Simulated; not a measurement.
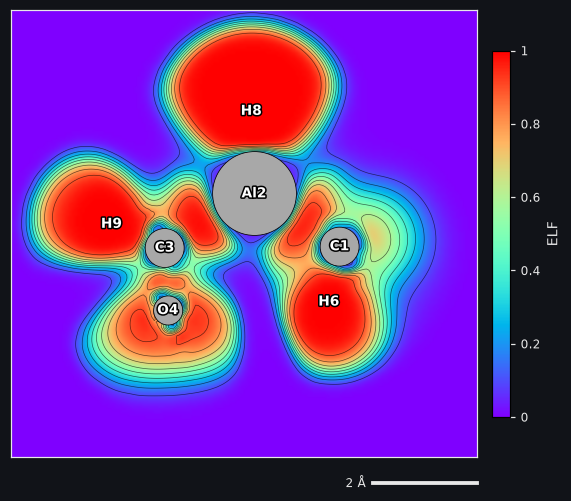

Figure. C$_{2}$H$_{5}$AlO (SMILES [CH3][AlH][CH]=O). Electron localisation function on the plane of atoms C1, Al2 and H8. Grey discs cover the atomic cores.

Geometry: PBE0-D4/def2-TZVP.

Computed with RKS PBE0-D4/def2-TZVPP.

```json
{"atom": "C", "x (Å)": "-0.6237", "y (Å)": "0.8041", "z (Å)": "-1.1119"}
{"atom": "Al", "x (Å)": "-0.0216", "y (Å)": "-0.7836", "z (Å)": "-0.1710"}
{"atom": "C", "x (Å)": "0.8897", "y (Å)": "-0.4945", "z (Å)": "1.6233"}
{"atom": "O", "x (Å)": "0.9498", "y (Å)": "0.6368", "z (Å)": "2.0554"}
{"atom": "H", "x (Å)": "-0.0882", "y (Å)": "0.9237", "z (Å)": "-2.0600"}
{"atom": "H", "x (Å)": "-0.4620", "y (Å)": "1.7046", "z (Å)": "-0.5153"}
{"atom": "H", "x (Å)": "-1.6872", "y (Å)": "0.7412", "z (Å)": "-1.3636"}
{"atom": "H", "x (Å)": "-0.2058", "y (Å)": "-2.2662", "z (Å)": "-0.7206"}
{"atom": "H", "x (Å)": "1.3373", "y (Å)": "-1.3124", "z (Å)": "2.2465"}
```

Interpret the plot.

Answer.
- Atoms in the plane: C, Al, O and H.
- C–O (1.21 Å): the ELF peaks at about 0.85 between the atoms (a multiple bond).
- C–Al (1.94 Å): the ELF peaks at about 0.95 between the atoms: a polar covalent bond.
- C–H (1.09 Å): the ELF climbs to about 1 towards the hydrogen, as it does in any bond to H (a covalent bond by its length).
- C–Al (2.03 Å): the ELF peaks at about 1 between the atoms: a polar covalent bond.
- Al–H (1.59 Å): the ELF climbs to about 1 towards the hydrogen.
- The ELF also peaks beside O4, away from the bonds: lone-pair regions.

Run time: the PBE0-D4/def2-TZVPP single point behind this (9 atoms in its input) needed 2.9 s of wall time on 2 threads of Arm Neoverse V1. Command: `dft run in.yaml --threads 2 --pin off --events-out ev --progress --plain --max-ram 4352MiB`. The host was shared, so the time is rough. The program was a development build.
